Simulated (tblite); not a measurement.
Run report: C$_{7}$H$_{13}$Ga, geometry relaxation (part 3 of 4)

Continued. System: C$_{7}$H$_{13}$Ga, SMILES CCC[C]([GaH2])=C1CC1. Method: GFN2-xTB geometry optimisation, gas phase (tblite 0.8.0). It belongs to a series of runs on one base structure; here: H on C replaced by nPr.

Geometry of the input (Å):
```
C  -2.3386  -0.5899  0.5451
C  -2.1140  0.2144  -0.7027
C  -0.7117  0.0316  -1.2906
C  0.3669  0.4298  -0.4061
Ga 0.4137  2.4487  0.2996
C  1.3334  -0.3867  0.0258
C  2.5753  -0.4035  0.8937
C  2.1121  -1.6319  0.1714
H  -3.4462  -0.5208  0.7553
H  -1.8263  -0.2213  1.4519
H  -2.1658  -1.6780  0.3676
H  -2.3372  1.2692  -0.4931
H  -2.8388  -0.1049  -1.4729
H  -0.6584  -0.9840  -1.7188
H  -0.7222  0.7276  -2.1793
H  0.7202  2.8695  1.8585
H  1.4545  3.1967  -0.7548
H  3.3770  0.2138  0.4730
H  2.4153  -0.4626  1.9981
H  2.8094  -1.9901  -0.6023
H  1.5726  -2.4107  0.7801
```

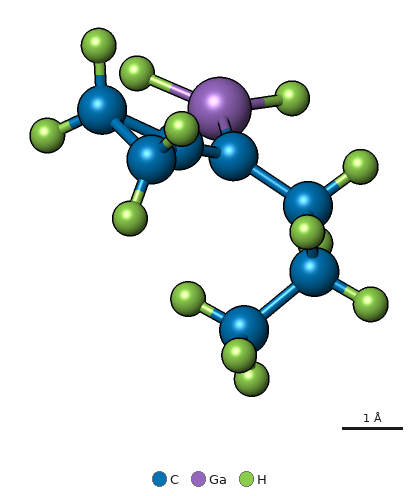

**Figure 1.** The geometry at step 95 of the log (ball-and-stick view, seen at a tilt).

## Trajectory as extended XYZ, continued
```
21
Properties=species:S:1:pos:R:3:forces:R:3 step=73 energy=-618.29432
C    -2.2054   -0.4458    0.5279   -0.0130  -0.0130   0.0130
C    -1.9566    0.3147   -0.7673   -0.0400  -0.0040   0.0060
C    -0.5815    0.0041   -1.3533    0.0040  -0.0060   0.0160
C     0.4936    0.4414   -0.3861    0.0280  -0.0050   0.0090
Ga    0.3449    2.3424    0.2639   -0.0050  -0.0120  -0.0080
C     1.3739   -0.3952    0.1219    0.0470   0.0210  -0.0130
C     2.5695   -0.5659    0.9555    0.0200   0.0060   0.0090
C     1.9694   -1.7355    0.1962   -0.0480   0.0170  -0.0360
H    -3.1806   -0.1986    0.9403   -0.0250  -0.0030  -0.0020
H    -1.4424   -0.1917    1.2672   -0.0030   0.0430   0.0030
H    -2.1619   -1.5192    0.3589   -0.0140  -0.0130  -0.0390
H    -2.0077    1.3996   -0.5662   -0.0110   0.0150   0.0260
H    -2.7314    0.0780   -1.4976   -0.0500  -0.0330  -0.0090
H    -0.4973   -1.0622   -1.5749    0.0200  -0.0170  -0.0140
H    -0.4628    0.5658   -2.2871    0.0000  -0.0140  -0.0170
H     0.7367    2.7805    1.7298    0.0520   0.0210   0.0180
H    -0.1972    3.5176   -0.6529   -0.0080   0.0280  -0.0080
H     3.5018   -0.1524    0.5951    0.0440   0.0020   0.0120
H     2.4779   -0.5459    2.0319   -0.0210  -0.0240   0.0240
H     2.4963   -2.1178   -0.6679    0.0070  -0.0090   0.0310
H     1.4519   -2.4970    0.7644    0.0190  -0.0040  -0.0200
21
Properties=species:S:1:pos:R:3:forces:R:3 step=77 energy=-618.29957
C    -2.2173   -0.4469    0.5302   -0.0190   0.0280  -0.0220
C    -1.9604    0.3163   -0.7651    0.0050  -0.0520  -0.0100
C    -0.5806    0.0020   -1.3474   -0.0010  -0.0010   0.0030
C     0.4971    0.4427   -0.3841   -0.0300   0.0720   0.0260
Ga    0.3668    2.3466    0.2611   -0.0240  -0.0010   0.0670
C     1.3820   -0.3883    0.1230   -0.0050   0.0330  -0.0210
C     2.5684   -0.5722    0.9679   -0.0110   0.0420  -0.0250
C     1.9696   -1.7287    0.1828    0.0750  -0.0110   0.0560
H    -3.2064   -0.2161    0.9204   -0.0050  -0.0060  -0.0040
H    -1.4769   -0.1722    1.2872   -0.0190  -0.0120  -0.0550
H    -2.1557   -1.5213    0.3598    0.0170   0.0620   0.0010
H    -2.0180    1.4043   -0.5687    0.0020  -0.1000   0.0040
H    -2.7292    0.0657   -1.4995   -0.0180   0.0200   0.0220
H    -0.4922   -1.0649   -1.5670   -0.0120  -0.0240   0.0330
H    -0.4611    0.5497   -2.2895   -0.0090   0.0390   0.0110
H     0.8319    2.8095    1.7088    0.0320  -0.0050  -0.0700
H    -0.2526    3.4965   -0.6377    0.0020   0.0520  -0.0060
H     3.5063   -0.1563    0.6226    0.0210  -0.0190   0.0260
H     2.4590   -0.5527    2.0448   -0.0090  -0.0670  -0.0510
H     2.5074   -2.0935   -0.6808    0.0310  -0.0270  -0.0030
H     1.4530   -2.5034    0.7305   -0.0240  -0.0230   0.0170
21
Properties=species:S:1:pos:R:3:forces:R:3 step=80 energy=-618.30480
C    -2.2308   -0.4448    0.5304   -0.0080  -0.0050  -0.0240
C    -1.9636    0.3107   -0.7642    0.0350   0.0010  -0.0580
C    -0.5789    0.0006   -1.3427   -0.0010  -0.0120  -0.0070
C     0.4984    0.4545   -0.3796   -0.0440  -0.0850  -0.0040
Ga    0.3707    2.3538    0.2680   -0.0280   0.0590   0.0210
C     1.3923   -0.3748    0.1183   -0.0230  -0.0630  -0.0110
C     2.5672   -0.5716    0.9755    0.0110  -0.0450  -0.0170
C     1.9770   -1.7222    0.1753   -0.0020   0.0170  -0.0280
H    -3.2304   -0.2292    0.9010   -0.0110   0.0030  -0.0020
H    -1.5101   -0.1575    1.2996    0.0190  -0.0070  -0.0310
H    -2.1494   -1.5152    0.3588    0.0150  -0.0340   0.0410
H    -2.0270    1.3957   -0.5691    0.0120  -0.0190  -0.0160
H    -2.7313    0.0545   -1.4973    0.0000   0.0200  -0.0170
H    -0.4859   -1.0703   -1.5528   -0.0050   0.0480   0.0500
H    -0.4622    0.5383   -2.2941   -0.0200   0.0120   0.1010
H     0.9271    2.8349    1.6773    0.0110  -0.0050  -0.0760
H    -0.3040    3.4884   -0.6216    0.0220   0.0230   0.0420
H     3.5164   -0.1627    0.6525   -0.0030  -0.0120   0.0170
H     2.4429   -0.5755    2.0503   -0.0140  -0.0090  -0.0240
H     2.5249   -2.0821   -0.6865    0.0060   0.0180   0.0320
H     1.4480   -2.5086    0.7004    0.0270   0.0940   0.0090
21
Properties=species:S:1:pos:R:3:forces:R:3 step=84 energy=-618.31027
C    -2.2466   -0.4455    0.5239    0.0080  -0.0310   0.0120
C    -1.9729    0.3084   -0.7707   -0.0560  -0.0020   0.0510
C    -0.5851   -0.0006   -1.3331   -0.0210  -0.0040   0.0470
C     0.4850    0.4474   -0.3638   -0.0170   0.0460   0.0700
Ga    0.3824    2.3585    0.2753   -0.0200  -0.0470  -0.0470
C     1.3842   -0.3808    0.1251    0.0410   0.0530   0.0070
C     2.5603   -0.5752    0.9848   -0.0020   0.0060   0.0100
C     1.9883   -1.7163    0.1632    0.0140  -0.0240  -0.0040
H    -3.2605   -0.2574    0.8737    0.0400  -0.0110  -0.0110
H    -1.5470   -0.1338    1.3040   -0.0070   0.0110  -0.0280
H    -2.1234   -1.5147    0.3655   -0.0310  -0.0180   0.0250
H    -2.0416    1.3908   -0.5749    0.0160   0.0340  -0.0160
H    -2.7375    0.0506   -1.5063    0.0180   0.0040  -0.0380
H    -0.4910   -1.0699   -1.5309    0.0010  -0.0540  -0.0450
H    -0.4644    0.5393   -2.2781    0.0250   0.0240  -0.0200
H     1.0455    2.8662    1.6212    0.0120   0.0040  -0.0270
H    -0.3380    3.4734   -0.5996    0.0100   0.0410   0.0380
H     3.5102   -0.1525    0.6837   -0.0200   0.0070  -0.0140
H     2.4250   -0.6046    2.0574   -0.0120   0.0060   0.0010
H     2.5449   -2.0525   -0.6991    0.0340  -0.0260  -0.0460
H     1.4730   -2.5136    0.6784   -0.0310  -0.0200   0.0350
21
Properties=species:S:1:pos:R:3:forces:R:3 step=88 energy=-618.31359
C    -2.2546   -0.4505    0.5226   -0.0140   0.0090   0.0000
C    -1.9791    0.3044   -0.7697    0.0240  -0.0040  -0.0250
C    -0.5871   -0.0049   -1.3223    0.0180  -0.0110  -0.0150
C     0.4770    0.4498   -0.3480    0.0020  -0.0320  -0.0100
Ga    0.3817    2.3613    0.2701   -0.0090   0.0330   0.0020
C     1.3940   -0.3708    0.1215   -0.0010  -0.0160   0.0030
C     2.5602   -0.5795    0.9891    0.0040   0.0100   0.0060
C     1.9930   -1.7121    0.1521   -0.0030   0.0130   0.0090
H    -3.2712   -0.2673    0.8611   -0.0220  -0.0110   0.0310
H    -1.5646   -0.1254    1.3044    0.0120  -0.0110   0.0020
H    -2.1239   -1.5199    0.3713   -0.0130   0.0000   0.0120
H    -2.0425    1.3893   -0.5795   -0.0170  -0.0160   0.0030
H    -2.7355    0.0454   -1.5138    0.0080   0.0110  -0.0080
H    -0.4867   -1.0764   -1.5172   -0.0150   0.0150  -0.0350
H    -0.4628    0.5346   -2.2696    0.0270  -0.0160   0.0240
H     1.1078    2.8801    1.5786    0.0110   0.0000  -0.0150
H    -0.3649    3.4859   -0.5706    0.0070   0.0100   0.0250
H     3.5134   -0.1562    0.7027    0.0050   0.0100  -0.0160
H     2.4111   -0.6191    2.0593   -0.0020   0.0170   0.0140
H     2.5607   -2.0463   -0.7065   -0.0330  -0.0070   0.0220
H     1.4649   -2.5055    0.6640    0.0110  -0.0050  -0.0310
21
Properties=species:S:1:pos:R:3:forces:R:3 step=91 energy=-618.31475
C    -2.2587   -0.4496    0.5216    0.0000  -0.0130   0.0120
C    -1.9796    0.3037   -0.7725   -0.0200  -0.0140   0.0200
C    -0.5861   -0.0072   -1.3196   -0.0090   0.0050  -0.0040
C     0.4739    0.4462   -0.3417    0.0160  -0.0120  -0.0120
Ga    0.3807    2.3631    0.2677    0.0010   0.0100   0.0170
C     1.3957   -0.3711    0.1233   -0.0180  -0.0190   0.0120
C     2.5601   -0.5796    0.9927    0.0070  -0.0040  -0.0040
C     1.9964   -1.7115    0.1524   -0.0210  -0.0030  -0.0030
H    -3.2770   -0.2727    0.8626    0.0220   0.0140  -0.0010
H    -1.5674   -0.1222    1.3024   -0.0180  -0.0060  -0.0070
H    -2.1244   -1.5199    0.3762   -0.0120   0.0110  -0.0110
H    -2.0469    1.3882   -0.5817    0.0050  -0.0130   0.0000
H    -2.7329    0.0468   -1.5201   -0.0030  -0.0090  -0.0040
H    -0.4895   -1.0769   -1.5224    0.0010  -0.0070  -0.0070
H    -0.4547    0.5352   -2.2626    0.0160   0.0150  -0.0270
H     1.1332    2.8855    1.5605    0.0090  -0.0010  -0.0140
H    -0.3809    3.4891   -0.5568    0.0050   0.0040   0.0160
H     3.5127   -0.1555    0.7054    0.0070   0.0110   0.0060
H     2.4070   -0.6200    2.0628    0.0170   0.0150  -0.0040
H     2.5612   -2.0455   -0.7079   -0.0030   0.0130   0.0170
H     1.4682   -2.5091    0.6572   -0.0010   0.0030  -0.0010
21
Properties=species:S:1:pos:R:3:forces:R:3 step=95 energy=-618.31541
C    -2.2626   -0.4492    0.5215   -0.0010  -0.0010  -0.0140
C    -1.9815    0.3019   -0.7732    0.0130   0.0020  -0.0180
C    -0.5859   -0.0074   -1.3190    0.0070  -0.0020  -0.0070
C     0.4716    0.4436   -0.3370   -0.0010   0.0090  -0.0070
Ga    0.3810    2.3620    0.2699    0.0040  -0.0090   0.0020
C     1.3933   -0.3732    0.1281    0.0000   0.0070   0.0000
C     2.5590   -0.5812    0.9967   -0.0070   0.0020   0.0010
C     1.9980   -1.7109    0.1510   -0.0020   0.0000   0.0040
H    -3.2823   -0.2754    0.8574   -0.0070   0.0120  -0.0010
H    -1.5788   -0.1163    1.3058    0.0090  -0.0090  -0.0030
H    -2.1230   -1.5181    0.3772   -0.0080  -0.0170   0.0020
H    -2.0491    1.3859   -0.5838    0.0000   0.0010  -0.0010
H    -2.7319    0.0438   -1.5234   -0.0060  -0.0120   0.0070
H    -0.4877   -1.0770   -1.5242   -0.0070   0.0060  -0.0050
H    -0.4470    0.5378   -2.2608   -0.0190  -0.0050   0.0080
H     1.1778    2.8956    1.5280    0.0160   0.0030   0.0090
H    -0.4103    3.4807   -0.5333   -0.0020   0.0110   0.0080
H     3.5096   -0.1490    0.7134   -0.0040  -0.0100  -0.0070
H     2.4067   -0.6253    2.0666    0.0060   0.0080   0.0040
H     2.5657   -2.0391   -0.7090    0.0010   0.0090  -0.0050
H     1.4687   -2.5123    0.6478    0.0060  -0.0060   0.0230
21
Properties=species:S:1:pos:R:3:forces:R:3 step=99 energy=-618.31605
C    -2.2646   -0.4511    0.5186    0.0050  -0.0010   0.0160
C    -1.9813    0.2995   -0.7766   -0.0140  -0.0100   0.0210
C    -0.5851   -0.0073   -1.3212   -0.0110   0.0010   0.0050
C     0.4723    0.4441   -0.3392   -0.0050  -0.0170   0.0070
Ga    0.3804    2.3616    0.2716    0.0130   0.0060  -0.0060
C     1.3918   -0.3732    0.1306   -0.0030  -0.0090  -0.0080
C     2.5584   -0.5812    0.9977    0.0040   0.0210   0.0070
C     1.9964   -1.7120    0.1543    0.0060   0.0120   0.0100
H    -3.2824   -0.2688    0.8579    0.0060  -0.0040  -0.0210
H    -1.5787   -0.1209    1.3023    0.0170  -0.0110  -0.0060
H    -2.1312   -1.5220    0.3773   -0.0160   0.0150  -0.0070
H    -2.0516    1.3832   -0.5855   -0.0010  -0.0050  -0.0140
H    -2.7324    0.0371   -1.5247    0.0050   0.0080  -0.0070
H    -0.4899   -1.0760   -1.5309    0.0170  -0.0030   0.0040
H    -0.4466    0.5408   -2.2605   -0.0150   0.0050  -0.0190
H     1.1976    2.8978    1.5158    0.0150  -0.0050   0.0140
H    -0.4201    3.4869   -0.5155   -0.0030  -0.0040   0.0080
H     3.5092   -0.1515    0.7121    0.0030   0.0010  -0.0190
H     2.4112   -0.6191    2.0684   -0.0130  -0.0100   0.0060
H     2.5667   -2.0357   -0.7065   -0.0220  -0.0060   0.0130
H     1.4709   -2.5153    0.6534    0.0130   0.0190  -0.0040
21
Properties=species:S:1:pos:R:3:forces:R:3 step=102 energy=-618.31670
C    -2.2658   -0.4540    0.5174   -0.0030   0.0040  -0.0030
C    -1.9818    0.2949   -0.7779   -0.0060   0.0080  -0.0050
C    -0.5856   -0.0094   -1.3237   -0.0090  -0.0020  -0.0020
C     0.4708    0.4432   -0.3409   -0.0140   0.0190  -0.0060
Ga    0.3846    2.3626    0.2726    0.0140   0.0110  -0.0030
C     1.3893   -0.3723    0.1330   -0.0090   0.0160   0.0140
C     2.5575   -0.5771    0.9999    0.0010  -0.0020  -0.0120
C     1.9945   -1.7092    0.1585    0.0160  -0.0050   0.0110
H    -3.2822   -0.2638    0.8548    0.0000  -0.0010   0.0090
H    -1.5750   -0.1282    1.2984    0.0070  -0.0130   0.0040
H    -2.1425   -1.5257    0.3758   -0.0020   0.0040  -0.0090
H    -2.0505    1.3789   -0.5890   -0.0100   0.0010  -0.0030
H    -2.7334    0.0328   -1.5258    0.0080   0.0050  -0.0080
H    -0.4884   -1.0776   -1.5347    0.0190  -0.0100   0.0110
H    -0.4508    0.5390   -2.2640   -0.0050   0.0010   0.0040
H     1.2195    2.8991    1.5079    0.0070  -0.0200   0.0020
H    -0.4250    3.4964   -0.4966   -0.0010  -0.0210   0.0070
H     3.5085   -0.1516    0.7081   -0.0050   0.0160   0.0020
H     2.4135   -0.6163    2.0715   -0.0080   0.0030  -0.0180
H     2.5608   -2.0312   -0.7045    0.0070  -0.0220  -0.0040
H     1.4733   -2.5137    0.6586   -0.0080   0.0060   0.0080
21
Properties=species:S:1:pos:R:3:forces:R:3 step=106 energy=-618.31748
C    -2.2689   -0.4543    0.5158   -0.0080  -0.0100  -0.0070
C    -1.9825    0.2915   -0.7806    0.0020  -0.0040  -0.0010
C    -0.5852   -0.0093   -1.3257    0.0130   0.0000   0.0120
C     0.4689    0.4452   -0.3415    0.0300  -0.0100   0.0060
Ga    0.3914    2.3625    0.2730    0.0060   0.0080   0.0080
C     1.3874   -0.3699    0.1353    0.0000   0.0020  -0.0280
C     2.5568   -0.5734    1.0010    0.0030   0.0090  -0.0010
C     1.9957   -1.7073    0.1628   -0.0290   0.0040  -0.0230
H    -3.2842   -0.2550    0.8516    0.0050   0.0000   0.0250
H    -1.5744   -0.1383    1.2984   -0.0120  -0.0030  -0.0240
H    -2.1575   -1.5269    0.3718    0.0050  -0.0070  -0.0040
H    -2.0561    1.3753   -0.5949    0.0020   0.0050  -0.0030
H    -2.7309    0.0244   -1.5295   -0.0060   0.0050  -0.0080
H    -0.4777   -1.0769   -1.5373   -0.0180   0.0070   0.0050
H    -0.4543    0.5431   -2.2644    0.0090  -0.0130   0.0050
H     1.2659    2.8984    1.4792    0.0130  -0.0160   0.0090
H    -0.4569    3.4904   -0.4578   -0.0040  -0.0060  -0.0030
H     3.5069   -0.1483    0.7063   -0.0020   0.0220   0.0080
H     2.4136   -0.6114    2.0723   -0.0030   0.0070  -0.0010
H     2.5627   -2.0332   -0.6991   -0.0100  -0.0050   0.0100
H     1.4704   -2.5096    0.6627    0.0060   0.0060   0.0140
21
Properties=species:S:1:pos:R:3:forces:R:3 step=110 energy=-618.31850
C    -2.2737   -0.4603    0.5101    0.0040  -0.0030   0.0020
C    -1.9849    0.2863   -0.7853   -0.0110   0.0070   0.0050
C    -0.5849   -0.0123   -1.3261   -0.0200   0.0120  -0.0070
C     0.4688    0.4501   -0.3452   -0.0110   0.0050  -0.0120
Ga    0.4050    2.3683    0.2738   -0.0120  -0.0360   0.0000
C     1.3843   -0.3653    0.1358    0.0020   0.0060  -0.0160
C     2.5559   -0.5651    0.9985   -0.0020   0.0020   0.0010
C     1.9890   -1.7027    0.1668    0.0320  -0.0080   0.0280
H    -3.2814   -0.2466    0.8602    0.0050  -0.0100  -0.0050
H    -1.5674   -0.1567    1.2858    0.0090   0.0070   0.0020
H    -2.1768   -1.5340    0.3632   -0.0080  -0.0010  -0.0110
H    -2.0588    1.3704   -0.6016    0.0040  -0.0030   0.0120
H    -2.7320    0.0205   -1.5365    0.0080  -0.0020  -0.0010
H    -0.4734   -1.0797   -1.5363   -0.0170   0.0030   0.0220
H    -0.4589    0.5366   -2.2668    0.0260   0.0000  -0.0120
H     1.3039    2.8857    1.4684    0.0170  -0.0060   0.0110
H    -0.4657    3.4990   -0.4236   -0.0010   0.0000  -0.0060
H     3.5043   -0.1364    0.7024   -0.0080  -0.0010   0.0010
H     2.4138   -0.6013    2.0702    0.0030   0.0110  -0.0030
H     2.5525   -2.0373   -0.6936   -0.0060   0.0040  -0.0060
H     1.4715   -2.5022    0.6795   -0.0140   0.0140  -0.0020
21
Properties=species:S:1:pos:R:3:forces:R:3 step=113 energy=-618.31904
C    -2.2739   -0.4636    0.5085    0.0100   0.0100  -0.0070
C    -1.9863    0.2851   -0.7861    0.0160   0.0090  -0.0160
C    -0.5867   -0.0117   -1.3286    0.0120  -0.0090  -0.0120
C     0.4697    0.4529   -0.3518   -0.0050  -0.0230   0.0080
Ga    0.4088    2.3660    0.2760   -0.0090  -0.0050   0.0060
C     1.3841   -0.3627    0.1317   -0.0090  -0.0010   0.0130
C     2.5556   -0.5593    0.9960    0.0020   0.0110   0.0020
C     1.9881   -1.7007    0.1720   -0.0070   0.0040  -0.0150
H    -3.2771   -0.2420    0.8656   -0.0070  -0.0090  -0.0060
H    -1.5607   -0.1678    1.2807    0.0140   0.0040   0.0050
H    -2.1878   -1.5376    0.3576   -0.0030   0.0000  -0.0110
H    -2.0580    1.3690   -0.6027   -0.0120   0.0060   0.0230
H    -2.7318    0.0194   -1.5387   -0.0050   0.0020   0.0040
H    -0.4737   -1.0797   -1.5336   -0.0190  -0.0080   0.0110
H    -0.4586    0.5327   -2.2721    0.0010  -0.0010   0.0010
H     1.3115    2.8753    1.4733    0.0070  -0.0110  -0.0020
H    -0.4633    3.5011   -0.4139    0.0020  -0.0010   0.0000
H     3.5027   -0.1304    0.6984    0.0160  -0.0010  -0.0110
H     2.4160   -0.5927    2.0679   -0.0100   0.0200   0.0070
H     2.5448   -2.0417   -0.6899    0.0180  -0.0010  -0.0030
H     1.4675   -2.4948    0.6894   -0.0130   0.0050   0.0050
```

The GFN2-xTB geometry optimisation behind this (21 atoms in its input) took 1.2 s on one thread of Arm Neoverse V1, with a peak memory of 0.18 GiB. The host was shared, so the time is rough.
